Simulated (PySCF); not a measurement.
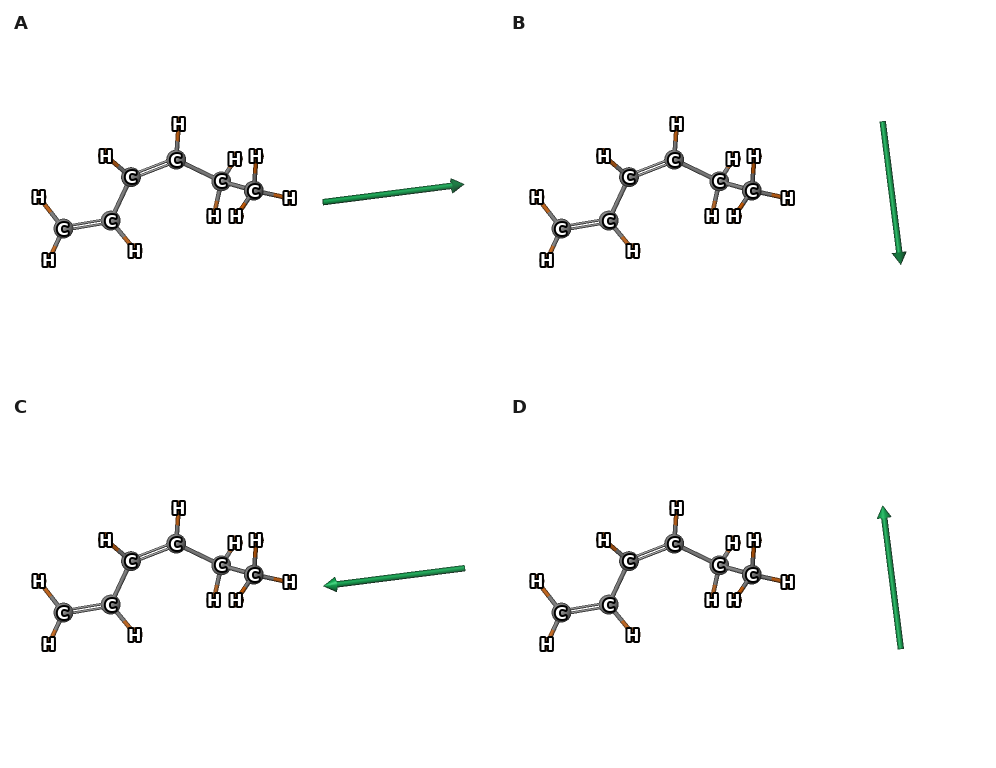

The same molecule four times, each with an arrow. Geometry: a distorted geometry made from a computed GFN2-xTB structure, not a minimum. Method: PBE0/pcSseg-1, gas phase (PySCF 2.14.0).

> Which arrow points along the dipole moment, from the negative to the positive end?

A. The dipole moment is 0.47 D.

Time and hardware: the PBE0/pcSseg-1 NMR shielding run behind this (16 atoms in its input) took 16 s of wall time on one thread (processor not recorded).
